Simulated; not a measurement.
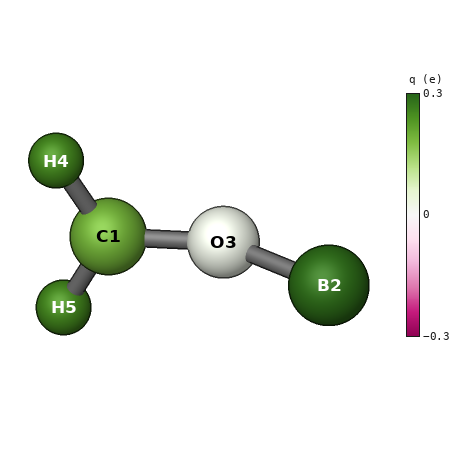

Atoms are coloured by their Mulliken charges. Charge +1, singlet. Computed geometry: PBE0-D4/def2-TZVP optimisation. No frequency run is at hand to confirm it as a minimum. Properties computed with RKS PBE0-D4/def2-TZVP.

List the Mulliken charges.

```json
{"atom": "C1", "value (e)": "0.19"}
{"atom": "B2", "value (e)": "0.28"}
{"atom": "O3", "value (e)": "0.02"}
{"atom": "H4", "value (e)": "0.25"}
{"atom": "H5", "value (e)": "0.25"}
```

Mulliken values depend strongly on the basis set and can even reverse the polarity of a bond.

The PBE0-D4/def2-TZVP run behind this (5 atoms in its input) took 9.5 s of wall time on 2 threads of Arm Neoverse V2. The host was shared, so the time is rough. The program was a development build.
